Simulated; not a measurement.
A series of calculations on CH₉BSi

## 1. Relaxation

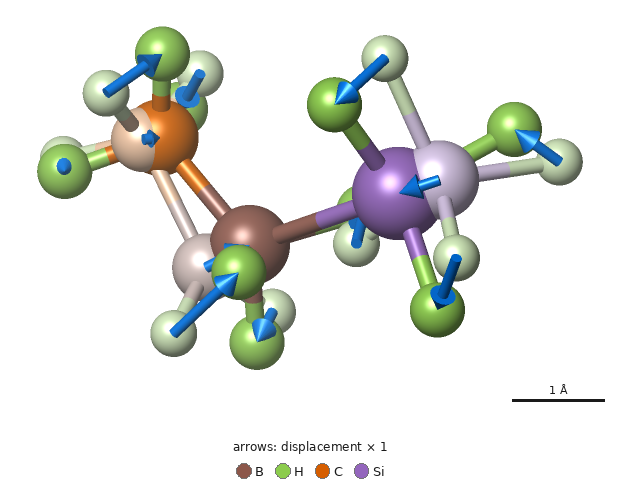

This is a relaxation of CH9BSi. The starting structure is drawn faded, the final one solid; blue arrows show the displacements, at their true length. The two geometries are superimposed by the best rigid fit.

The picture is a ball-and-stick view, seen from a free direction.

The run was meant to prepare an end point of a later path (reaction) calculation, from a guessed geometry; whether the relaxed structure still is that end point isn't judged here.

All numbers below come from RKS PBE/6-31G*. (no spin polarisation; force threshold 0.03 eV/Å; at most 50 steps)

Question: What did the optimiser do to the structure, and how much energy did it gain?

Answer: An H atom moves most after the best rigid fit: 1.07 Å. By element the largest moves are H 1.07 Å, B 0.56 Å, Si 0.47 Å, C 0.20 Å. Near-neighbour distances that change, for instance: H–Si 3.410 → 1.948 Å, B–Si 3.142 → 2.197 Å, B–H 1.772 → 1.315 Å, H–Si 1.486 → 1.655 Å. New bonds form, among them: B–H (1.77 → 1.32 Å), B–Si (3.14 → 2.20 Å). Among the angles between lasting bonds that change: H–Si–H 106.9° → 87.7°, H–Si–H 109.2° → 123.6°, H–B–H 117.0° → 105.4°. After 17 accepted moves (18 points after the start) the energy has fallen by 26.1 kJ/mol. The largest force component goes from 0.58 to 0.02 eV/Å. The line search rejected the trial step at point 14 of the run, counted from 0.

## 2. Relaxation

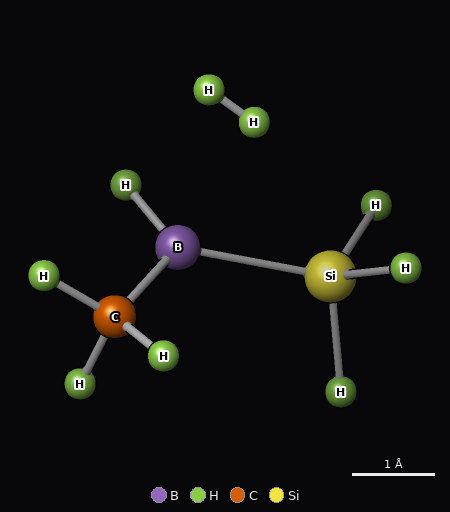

CH$_{9}$BSi, before the relaxation. The picture is a ball-and-stick view, seen at a tilt.

The run was meant to prepare an end point of a later path (reaction) calculation, from a guessed geometry; whether the relaxed structure still is that end point isn't judged here.

Theory: RKS PBE/6-31G*.

The input:
```yaml
crystal:
  periodic: [false, false, false]
  atoms:
    - { symbol: B, position_ang: [0.110473, 0.596699, -0.22963] }
    - { symbol: H, position_ang: [-0.124404, -0.611964, 1.818766] }
    - { symbol: C, position_ang: [1.45431, -0.049052, -0.718412] }
    - { symbol: H, position_ang: [1.449471, -1.152126, -0.76035] }
    - { symbol: H, position_ang: [1.516256, 0.284713, -1.780187] }
    - { symbol: H, position_ang: [2.381888, 0.303918, -0.236129] }
    - { symbol: H, position_ang: [-0.923549, 0.036498, -0.515873] }
    - { symbol: Si, position_ang: [0.022014, 2.416562, 0.53857] }
    - { symbol: H, position_ang: [0.877908, 2.569805, 1.771979] }
    - { symbol: H, position_ang: [0.583208, 3.402053, -0.456039] }
    - { symbol: H, position_ang: [-1.358378, 2.898188, 0.893349] }
    - { symbol: H, position_ang: [-0.004497, 0.092907, 1.842956] }
basis:
  gaussian: { orbitals: "6-31G*" }
hamiltonian:
  xc: pbe
relax:
  f_tol: 0.03
  max_steps: 50
```

Command:
```bash
dft run input.yaml --threads 1 --pin off --max-ram 2048MiB --backend cpu --events-out ev --progress --plain --runs-dir out
```

Q: Where does the relaxation end?

A: After 24 accepted moves (25 points after the start) the energy has fallen by 0.110 eV. Largest force component: 1.6 eV/Å at the start, 0.022 eV/Å at the end. The line search rejected the trial step at point 6 of the run, counted from 0. H9 moves most after the best rigid fit: 1.10 Å. By element the largest moves are H 1.10 Å, Si 0.26 Å, B 0.26 Å, C 0.13 Å. Among the contacts that change: B1–Si8 1.977 → 2.031 Å, H2–H12 0.715 → 0.752 Å, B1–C3 1.569 → 1.562 Å. Bond angles that change, for instance: B1–Si8–H11 115.3° → 111.5°, C3–B1–Si8 122.6° → 125.1°, B1–Si8–H9 112.7° → 115.2°. Among other motions, torsion angles change about B1–Si8 by about 45°.

The structure at the end:

```xyz
12

B     0.2509    0.7534   -0.3789
H    -0.8556   -0.8192    1.8203
C     1.5741   -0.0249   -0.6682
H     1.4703   -1.1239   -0.6458
H     1.7959    0.2214   -1.7335
H     2.4608    0.2834   -0.0907
H    -0.7949    0.2652   -0.7491
Si    0.1437    2.6151    0.4262
H     1.4298    3.1358    1.0108
H    -0.2803    3.5877   -0.6480
H    -0.9107    2.6938    1.4994
H    -0.2993   -0.7996    2.3263
```

The end point in the same view:

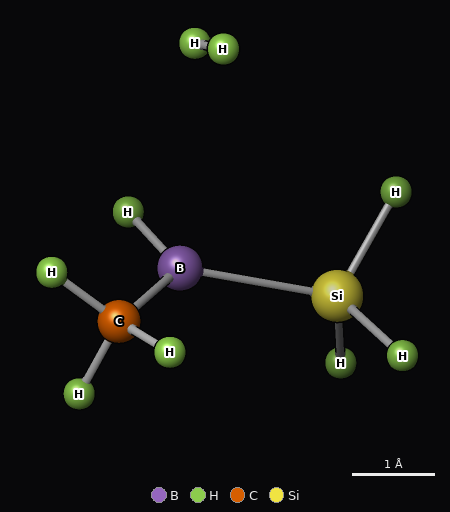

## 3. Path

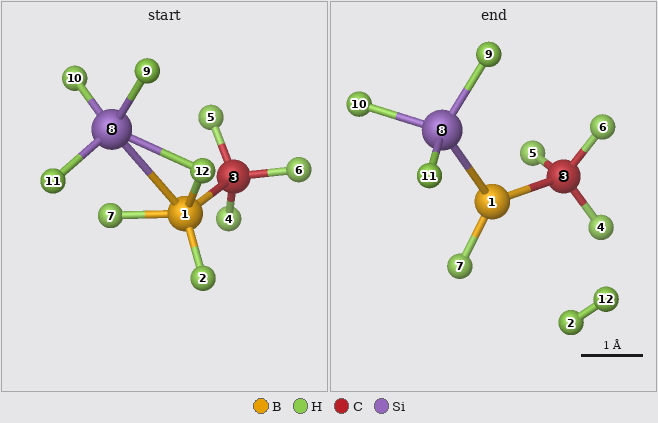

The two relaxed end points of a path for CH9BSi. The picture is a ball-and-stick view, seen from a free direction.

Level of theory: RKS PBE/6-31G*.

Set-up: 5 movable images; climbing image; force threshold 0.05 eV/Å; iteration limit 60.

Start:
```xyz
12

B     0.2312    0.1665    0.2685
H    -0.3075   -0.6927    0.9320
C     1.5061   -0.1520   -0.6530
H     1.2243   -0.9088   -1.4063
H     1.8962    0.7211   -1.2064
H     2.3436   -0.5767   -0.0729
H    -0.6926    0.7644   -0.3097
Si   -0.1273    2.2709    0.7889
H     0.6691    3.0143    1.8341
H     0.1718    2.9509   -0.5076
H    -1.5590    2.3425    1.2077
H     0.6287    0.8878    1.2937
```

End:
```xyz
12

B     0.2952    0.8085   -0.4076
H    -0.9076   -1.0210    1.5262
C     1.6605    0.1005   -0.6815
H     1.5921   -0.9968   -0.7835
H     1.9471    0.4664   -1.6958
H     2.4944    0.3672   -0.0120
H    -0.7056    0.3365   -0.9023
Si    0.0705    2.5687    0.5808
H     1.2950    3.0559    1.3089
H    -0.3105    3.6407   -0.4118
H    -1.0577    2.5035    1.5772
H    -0.3886   -1.0421    2.0703
```

> Predict the minimum-energy path and its barrier.

Forward barrier 0.64 eV, backward barrier 0.04 eV, with image 4 at the top; the reaction energy is +0.61 eV. Breaking: B1–H12 (1.32 → 1.97 at the top → 3.17 Å), B1–H2 (1.21 → 2.01 at the top → 2.92 Å), Si8–H12 (1.66 → 2.77 at the top → 3.93 Å). Forming: H2–H12 (1.87 → 0.76 at the top → 0.75 Å). The band is converged. At the top, the vibrational analysis gives one imaginary mode (281i cm⁻¹), as a transition state must have.

Energies of the converged images:

| image | path (Å) | E (eV) |
| --- | --- | --- |
| 0 | 0.00 | 0.000 |
| 1 | 0.75 | 0.027 |
| 2 | 1.50 | 0.135 |
| 3 | 2.24 | 0.431 |
| 4 | 2.99 | 0.642 |
| 5 | 3.79 | 0.612 |
| 6 | 4.60 | 0.606 |

The geometry at the top of the path:

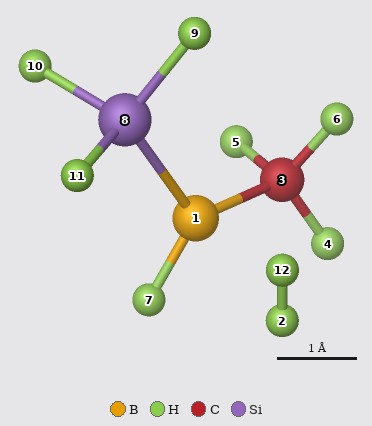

Cost: 3 min on 1 thread of Arm Neoverse V2 (shared host), peak memory 0.11 GiB.
